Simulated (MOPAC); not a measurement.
## Energy and gradient calculation, with input and output: SiSCl2F

SiSCl2F, multiplicity 2, computed with MNDOD, unrestricted, COSMO solvent acetone (MOPAC 23.2.5).

The geometry comes from this level: PBE0-D4/def2-TZVP.

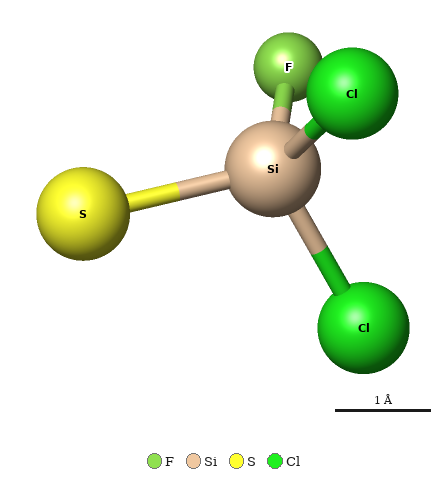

Figure 1. The input geometry (ball-and-stick view, seen at a tilt).

### Key numbers

- outcome: converged
- heat of formation: −146.61 kcal/mol
- basis functions: 40
- ⟨S²⟩: 0.756
- dipole moment: 0.28 D
- hardware: 1 thread of Arm Neoverse N1, 90 GiB of memory available, shared host
- peak memory: 0.12 GiB

MOPAC's energies along a path are heats of formation.

### Input (calc.mop)
```
MNDOD UHF 1SCF GRADIENTS EPS=20.5 CHARGE=0 DOUBLET PL AUX(PRECISION=6) T=10M THREADS=1
job Cl2FSSi

F
Si 1 r2
S 2 r3 1 a3
Cl 2 r4 1 a4 3 d4
Cl 2 r5 1 a5 4 d5

r2 1.580182
r3 2.092704
a3 113.302300
r4 2.023484
a4 106.849150
d4 -119.808020
r5 2.023352
a5 106.835370
d5 -120.371470
```

Launch command:
```bash
mopac calc.mop
```

### The program's output
```
MOPAC v23.2.5
MNDOD CALCULATION RESULTS

 *  MNDOD      - The MNDOD Hamiltonian to be used
 *  DOUBLET    - SPIN STATE DEFINED AS A DOUBLET
 *  UHF        - UNRESTRICTED HARTREE-FOCK CALCULATION
 *
 *
 *
 *                 CHARGE ON SYSTEM = 0
 *
 *
 *
 *  EPS=20.5   - USE COSMO IMPLICIT SOLVATION MODEL
 *  1SCF       - DO 1 SCF AND THEN STOP
 *  THREADS=1  - MULTI-THREADING NOT USED
 *  AUX        - OUTPUT AUXILIARY INFORMATION
 *  GRADIENTS  - ALL GRADIENTS TO BE PRINTED
 *  PL         - MONITOR CONVERGENCE IN DENSITY MATRIX
MNDOD UHF 1SCF GRADIENTS EPS=20.5 CHARGE=0 DOUBLET PL AUX(PRECISION=6) T=10M THREADS=1 SYMMETRY
 job Cl2FSSi

  ATOM    CHEMICAL      BOND LENGTH      BOND ANGLE     TWIST ANGLE
 NUMBER    SYMBOL       (ANGSTROMS)      (DEGREES)       (DEGREES)
   (I)                     NA:I           NB:NA:I       NC:NB:NA:I       NA    NB    NC
     1       F          0.00000000       0.0000000       0.0000000        0     0     0
     2      Si          1.58018200  *    0.0000000       0.0000000        1     0     0
     3       S          2.09270400  *  113.3023000  *    0.0000000        2     1     0
     4      Cl          2.02348400  *  106.8491500  * -119.8080200  *     2     1     3
     5      Cl          2.02335200  *  106.8353700  * -120.3714700  *     2     1     4

          CARTESIAN COORDINATES

    NO.       ATOM           X           Y           Z

     1         F          0.0000      0.0000      0.0000
     2        Si          1.5802      0.0000      0.0000
     3         S          2.4080      1.9220      0.0000
     4        Cl          2.1667     -0.9627     -1.6804
     5        Cl          2.1662     -0.9631      1.6802

           Empirical Formula: F Si S Cl2  =     5 atoms

      MOLECULAR POINT GROUP   :   Cs

 DOUBLET STATE CALCULATION

          UHF CALCULATION, NO. OF ALPHA ELECTRONS =   16
                           NO. OF BETA  ELECTRONS =   15
 ITERATION   1 PLS= 0.100E+01 0.000E+00 ENERGY     2106.112335 DELTAE 2006.1123349
 ITERATION   2 PLS= 0.314E+00 0.695E+00 ENERGY      -86.798868 DELTAE-2192.9112025
 ITERATION   3 PLS= 0.241E-01 0.246E-01 ENERGY     -125.578637 DELTAE  -38.7797691
 ITERATION   4 PLS= 0.167E-01 0.175E-01 ENERGY     -154.488338 DELTAE  -28.9097009
 ITERATION   5 PLS= 0.153E-01 0.185E-01 ENERGY     -143.284103 DELTAE   11.2042343
 ITERATION   6 PLS= 0.103E-01 0.108E-01 ENERGY     -143.740529 DELTAE   -0.4564262
 ITERATION   7 PLS= 0.537E-02 0.197E-02 ENERGY     -143.967163 DELTAE   -0.2266335
 ITERATION   8 PLS= 0.960E-03 0.449E-02 ENERGY     -143.905260 DELTAE    0.0619034
 ITERATION   9 PLS= 0.371E-03 0.189E-02 ENERGY     -143.913555 DELTAE   -0.0082955
 ITERATION  10 PLS= 0.329E-03 0.973E-03 ENERGY     -143.923800 DELTAE   -0.0102449
 ITERATION  11 PLS= 0.593E-03 0.113E-03 ENERGY     -143.916257 DELTAE    0.0075427
 ITERATION  12 PLS= 0.252E-03 0.388E-04 ENERGY     -143.916459 DELTAE   -0.0002020
 ITERATION  13 PLS= 0.167E-03 0.304E-04 ENERGY     -143.916719 DELTAE   -0.0002598
 ITERATION  14 PLS= 0.578E-04 0.262E-04 ENERGY     -143.916543 DELTAE    0.0001763
 ITERATION   1 PLS= 0.149E-04 0.162E-04 ENERGY     -146.375796 DELTAE -246.3757962
 ITERATION   2 PLS= 0.475E-02 0.537E-02 ENERGY     -146.553054 DELTAE   -0.1772579
 ITERATION   3 PLS= 0.248E-02 0.237E-02 ENERGY     -146.589958 DELTAE   -0.0369038
 ITERATION   4 PLS= 0.171E-02 0.152E-02 ENERGY     -146.649120 DELTAE   -0.0591618
 ITERATION   5 PLS= 0.374E-03 0.339E-03 ENERGY     -146.607944 DELTAE    0.0411759
 ITERATION   6 PLS= 0.157E-03 0.100E-03 ENERGY     -146.608121 DELTAE   -0.0001775
 ITERATION   7 PLS= 0.111E-03 0.768E-04 ENERGY     -146.608494 DELTAE   -0.0003726
 ITERATION   8 PLS= 0.567E-04 0.108E-03 ENERGY     -146.608189 DELTAE    0.0003045

 -------------------------------------------------------------------------------
 MNDOD UHF 1SCF GRADIENTS EPS=20.5 CHARGE=0 DOUBLET PL AUX(PRECISION=6) T=10M THREADS=1 SYMMETRY
 job Cl2FSSi

     1SCF WAS SPECIFIED, SO BFGS WAS NOT USED
     SCF FIELD WAS ACHIEVED

                              MNDOD CALCULATION

          FINAL HEAT OF FORMATION =       -146.60820 KCAL/MOL =    -613.40870 KJ/MOL
          VAN DER WAALS AREA      =        137.11 SQUARE ANGSTROMS

          DIELECTRIC ENERGY       =         -0.12794 EV
          COSMO AREA              =        137.11 SQUARE ANGSTROMS
          COSMO VOLUME            =        130.99 CUBIC ANGSTROMS

          GRADIENT NORM           =        144.47322          =       64.61039 PER ATOM
          IONIZATION POTENTIAL    =         10.168691 EV
          ALPHA SOMO LUMO (EV)    =        -10.621 -0.307
          BETA  SOMO LUMO (EV)    =        -10.169 -3.234
          NO. OF ALPHA ELECTRONS  =         16
          NO. OF BETA  ELECTRONS  =         15
          MOLECULAR WEIGHT        =        150.0499         POINT GROUP:  Cs

          MOLECULAR DIMENSIONS (Angstroms)

            Atom       Atom       Distance
           Cl     5   Cl     4     3.36059
            S     3    F     1     3.08101
           Cl     4    S     3     2.10402

          SCF CALCULATIONS        =          2

          WALL-CLOCK TIME         =      0.043 SECONDS
          COMPUTATION TIME        =      0.044 SECONDS

          LARGEST ATOMIC GRADIENTS

          Atom     Label                     Cartesian Gradients           Cartesian Coordinates       |Gradient|
                                           X          Y          Z        X          Y          Z

             2      Si                -139.770      0.000      0.000    1.58018    0.00000    0.00000    139.770
             5      Cl                 -25.315     -3.469     -0.765    2.16619   -0.96306    1.68020     25.563
             4      Cl                 -25.203     -3.401     -0.039    2.16669   -0.96268   -1.68040     25.431
             3       S                  -4.230     -4.343      0.000    2.40802    1.92200    0.00000      6.062

       FINAL  POINT  AND  DERIVATIVES

   PARAMETER     ATOM    TYPE            VALUE        GRADIENT
      1          2 Si    BOND            1.580182   -139.769504  KCAL/ANGSTROM
      2          3  S    BOND            2.092704     -4.229658  KCAL/ANGSTROM
      3          3  S    ANGLE         113.302300     -4.343181  KCAL/RADIAN
      4          4 Cl    BOND            2.023484    -25.203046  KCAL/ANGSTROM
      5          4 Cl    ANGLE         106.849150     -3.400868  KCAL/RADIAN
      6          4 Cl    DIHEDRAL     -119.808020     -0.039097  KCAL/RADIAN
      7          5 Cl    BOND            2.023352    -25.315197  KCAL/ANGSTROM
      8          5 Cl    ANGLE         106.835370     -3.469486  KCAL/RADIAN
      9          5 Cl    DIHEDRAL     -120.371470     -0.764879  KCAL/RADIAN

  ATOM    CHEMICAL      BOND LENGTH      BOND ANGLE     TWIST ANGLE
 NUMBER    SYMBOL       (ANGSTROMS)      (DEGREES)       (DEGREES)
   (I)                     NA:I           NB:NA:I       NC:NB:NA:I       NA    NB    NC
     1       F          0.00000000       0.0000000       0.0000000        0     0     0
     2      Si          1.58018200  *    0.0000000       0.0000000        1     0     0
     3       S          2.09270400  *  113.3023000  *    0.0000000        2     1     0
     4      Cl          2.02348400  *  106.8491500  * -119.8080200  *     2     1     3
     5      Cl          2.02335200  *  106.8353700  * -120.3714700  *     2     1     4

                             CARTESIAN COORDINATES

   1    F        0.000000000     0.000000000     0.000000000
   2   Si        1.580182000     0.000000000     0.000000000
   3    S        2.408018810     1.922003186     0.000000000
   4   Cl        2.166694720    -0.962684077    -1.680395696
   5   Cl        2.166190704    -0.963057657     1.680198519

           Empirical Formula: F Si S Cl2  =     5 atoms

      MOLECULAR POINT GROUP   :   Cs

          ALPHA EIGENVALUES
 -47.12320 -22.63085 -20.38565 -20.15125 -18.51747 -17.93403 -17.86086 -15.55288
 -14.61594 -13.91542 -13.05844 -13.05480 -12.31845 -11.76807 -11.30518 -10.62143
  -0.30723   1.17707   1.22056   2.55032  11.91548  12.19117  12.60895  12.65700
  14.44873  18.63343  18.72523  18.84551  18.92447  18.93968  19.12022  19.12924
  19.24337  19.28714  19.31159  19.37879  19.54663  19.59138  19.61967  19.69623

           BETA EIGENVALUES
 -47.13090 -22.41378 -20.34165 -19.21596 -18.40032 -17.92174 -17.55751 -15.30338
 -14.42029 -13.62819 -13.00212 -12.89812 -12.27851 -11.13666 -10.16869  -3.23383
  -0.17924   1.31319   1.41363   2.55849  11.99701  12.25580  12.63295  12.69222
  14.44939  18.83194  18.90518  19.02700  19.11568  19.14385  19.22906  19.27382
  19.37411  19.52848  19.55892  19.71783  19.82757  20.19161  20.51231  20.63087

              NET ATOMIC CHARGES AND DIPOLE CONTRIBUTIONS

  ATOM NO.   TYPE          CHARGE      No. of ELECS.   s-Pop       p-Pop       d-Pop
    1          F          -0.201614        7.2016     1.79409     5.40752
    2         Si           0.449238        3.5508     0.96607     1.90270     0.68199
    3          S          -0.032490        6.0325     1.85927     4.14297     0.03025
    4         Cl          -0.107492        7.1075     1.94433     5.13490     0.02826
    5         Cl          -0.107641        7.1076     1.94431     5.13506     0.02827
 DIPOLE           X         Y         Z       TOTAL
 POINT-CHG.     0.795     0.695    -0.001     1.056
 HYBRID        -0.518    -0.668     0.001     0.846
 SUM            0.277     0.027    -0.000     0.278

          ATOMIC ORBITAL ELECTRON POPULATIONS

     Atom    s        px        py        pz      x^2-y^2     xz        z^2       yz        xy
    1  F   1.79409   1.65811   1.87363   1.87579
    2 Si   0.96607   0.56131   0.69472   0.64667   0.15561   0.14648   0.14048   0.09446   0.14496
    3  S   1.85927   1.79162   1.37932   0.97203   0.00862   0.00101   0.00567   0.00670   0.00825
    4 Cl   1.94433   1.85706   1.75518   1.52265   0.00359   0.00608   0.00802   0.00784   0.00273
    5 Cl   1.94431   1.85718   1.75508   1.52279   0.00359   0.00608   0.00803   0.00784   0.00274

                    (SZ)    =    0.500000
                    (S**2)  =    0.756295

          ATOMIC ORBITAL SPIN POPULATIONS

    Atom   Total    s     px     py     pz   x^2-y^2  xz     z^2    yz     xy
         Atomic
    1  F -0.0022 -0.000 -0.001 -0.001 -0.000
    2 Si -0.0131 -0.006 -0.004 -0.013  0.001 -0.003  0.001 -0.002  0.016 -0.002
    3  S  0.9717  0.028  0.006 -0.000  0.937  0.000  0.000 -0.001  0.001  0.000
    4 Cl  0.0218  0.000 -0.000  0.021  0.000  0.000 -0.000  0.000 -0.000 -0.000
    5 Cl  0.0218  0.000 -0.000  0.021  0.000  0.000 -0.000  0.000 -0.000 -0.000

 *                    *
 * JOB ENDED NORMALLY *
 *                    *

 TOTAL JOB TIME:             0.05 SECONDS

 == MOPAC DONE ==
```
